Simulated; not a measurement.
# C3H8AlFO: what the fields show

Input file:

```
crystal:
  periodic: [false, false, false]
  atoms:
    - {symbol: C, position_ang: [-0.331760, 0.274749, -1.316952]}
    - {symbol: C, position_ang: [-0.516936, -0.250748, 0.093720]}
    - {symbol: C, position_ang: [-0.444169, -1.762496, 0.153972]}
    - {symbol: O, position_ang: [0.458413, 0.280112, 0.962570]}
    - {symbol: Al, position_ang: [1.240597, 1.716064, 1.300827]}
    - {symbol: F, position_ang: [0.844860, 3.105452, 0.502885]}
    - {symbol: H, position_ang: [-0.387646, 1.365760, -1.338292]}
    - {symbol: H, position_ang: [-1.103708, -0.118658, -1.982606]}
    - {symbol: H, position_ang: [0.642793, -0.032635, -1.708074]}
    - {symbol: H, position_ang: [-1.504782, 0.065588, 0.456759]}
    - {symbol: H, position_ang: [-1.225515, -2.213309, -0.462456]}
    - {symbol: H, position_ang: [-0.568051, -2.109768, 1.181048]}
    - {symbol: H, position_ang: [0.527051, -2.108009, -0.209986]}
    - {symbol: H, position_ang: [2.355853, 1.758695, 2.395584]}
basis:
  gaussian: {orbitals: def2-TZVPP}
hamiltonian: {xc: pbe0, dispersion: d4}
output: {orbitals: {seedname: orbitals}}
```

Run with:

```sh
dft run in.yaml --threads 2 --pin off --events-out ev --progress --plain --max-ram 32768MiB --backend cuda --devices 0, --max-vram 18GiB
```

Geometry: PBE0-D4/def2-TZVP.

Level of theory: RKS PBE0-D4/def2-TZVPP.

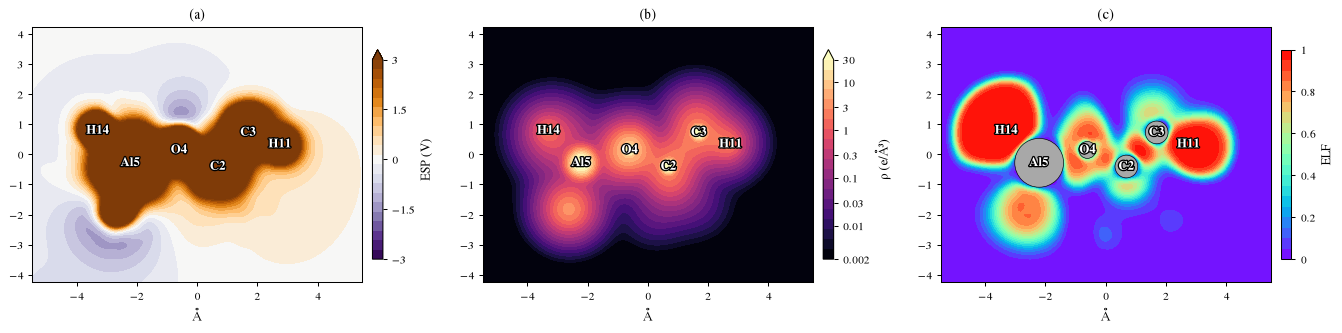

Figure 1. (a) molecular electrostatic potential; (b) electron density; (c) electron localisation function on the plane of atoms C2, C3 and H11. Grey discs cover the atomic cores in the ELF map.

> What do the fields say about this system?

- The plane passes through C, O, Al and H nuclei.
- C–O (1.41 Å): the density is about 2 e/Å³ at the midpoint, with its minimum of 1.7 e/Å³ about 0.5 Å from C; the ELF peaks at about 0.85 between the atoms, as expected for a polar covalent bond.
- C–C (1.51 Å): ρ at the midpoint is about 1.7 e/Å³; the ELF peaks at about 0.95 between the atoms (localised, covalent bonding).
- Al–O (1.67 Å): the density is about 0.93 e/Å³ at the midpoint; the ELF peaks at about 0.85 in the valence shell of O, 0.6 Å from its nucleus, and is about 0.45 at the midpoint.
- C–H (1.09 Å): the density is about 2 e/Å³ at the midpoint; the ELF climbs to about 1 towards the hydrogen, as it does in any bond to H: an ordinary covalent bond to hydrogen.
- Al–H (1.56 Å): ρ is about 0.59 e/Å³ halfway; the ELF climbs to about 1 towards the hydrogen.
- The ELF also peaks beside F6 and O4, away from the bonds: lone-pair regions.
- In this plane, outside the dense part of the molecule, the potential is most negative (−1.4 V) near O4.

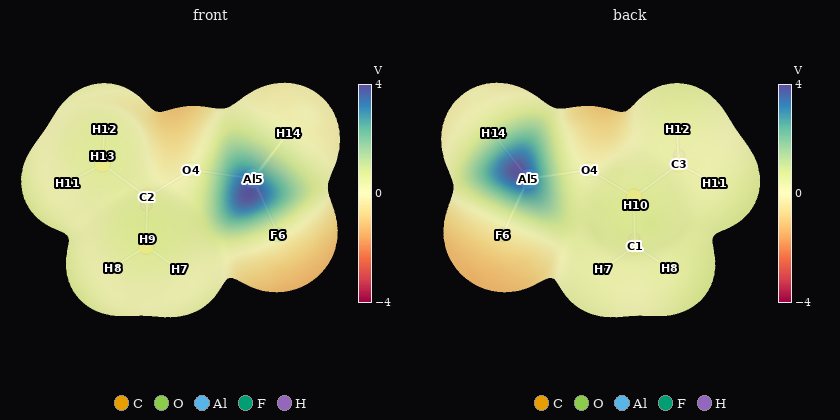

Figure 2. The molecular electrostatic potential painted on the density surface at 0.002 e/bohr³, seen from the front and from behind; red is negative and blue positive.

> Where is the surface potential most negative and most positive?

The most negative region (about −1.3 V, or −30 kcal/mol for a unit charge) lies over F6, the most positive (about +3.7 V, or +85 kcal/mol for a unit charge) over Al5.

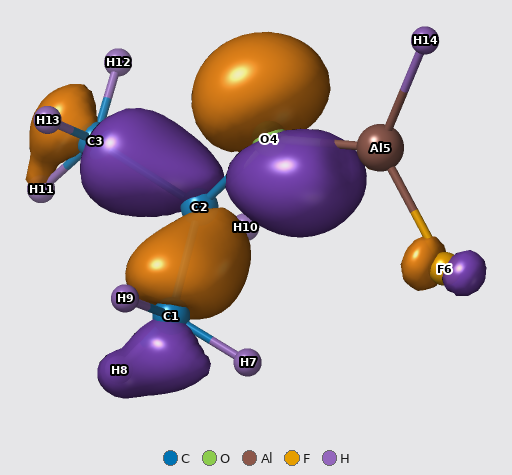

Figure 3. The HOMO−1 at ±0.15 Å⁻³ᐟ² (orange and purple are the two phases), seen at a tilt.

> What is the character of this orbital?

By Hirshfeld shares it lies mainly on O4 (about 50 %), C2 (about 15 %), C1 (about 10 %), C3 (about 10 %) and Al5 (about 5 %). Its energy is −8.45 eV.

Time and hardware: the PBE0-D4/def2-TZVPP single point behind this (14 atoms in its input) needed 3.5 s on one NVIDIA H100 GPU, with 2 threads of AMD EPYC 7R13. The host and GPU were shared, so the time is rough. The program was a development build.
